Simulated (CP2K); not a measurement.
# Acetic acid monohydrate: bond lengths and angles

Acetic acid monohydrate (C₂H₆O₃), its geometry optimised with PBE in CP2K. Hydrogen atoms carry no label.

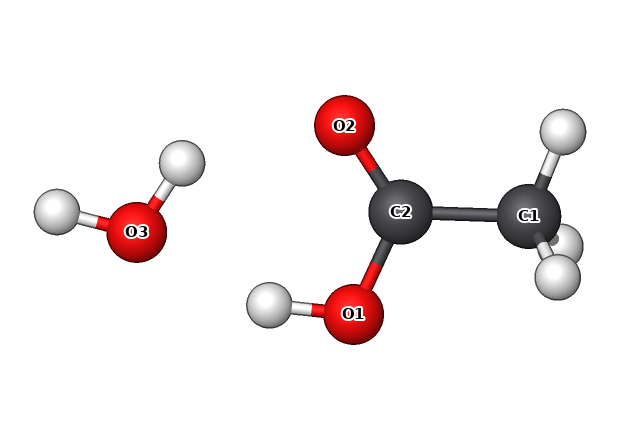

All atoms other than hydrogen lie in one plane, to within 0.01 Å. Among the bonds without hydrogen the shortest is a C–O bond with 1.230 Å, the longest a C–C bond with 1.506 Å.

```
 bond  length (Å)
C1–C2       1.506
C2–O1       1.350
C2–O2       1.230
```

| angle | degrees |
| --- | --- |
| C1–C2–O1 | 112.6 |
| C1–C2–O2 | 124.4 |
| O1–C2–O2 | 123.1 |

Cost of the run (CP2K, relaxation, PBE, C2H6O3, 11 atoms, basis TZV2P-MOLOPT): 5.5 min of wall time on 2 threads of Arm Neoverse V1, shared host.
